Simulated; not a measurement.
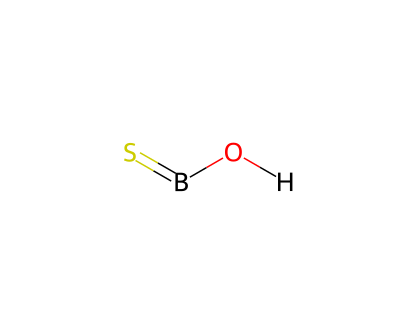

Figure made from data computed with an electronic-structure code.

Q: Write the SMILES.

A: OB=S

Q: What is the molecular formula?

A: BHOS.

Time and hardware: the PBE0-D4/def2-TZVP relaxation behind this (4 atoms in its input) took 8 s of wall time on 2 threads of Arm Neoverse V1. The host was shared with other jobs. The program was a development build.
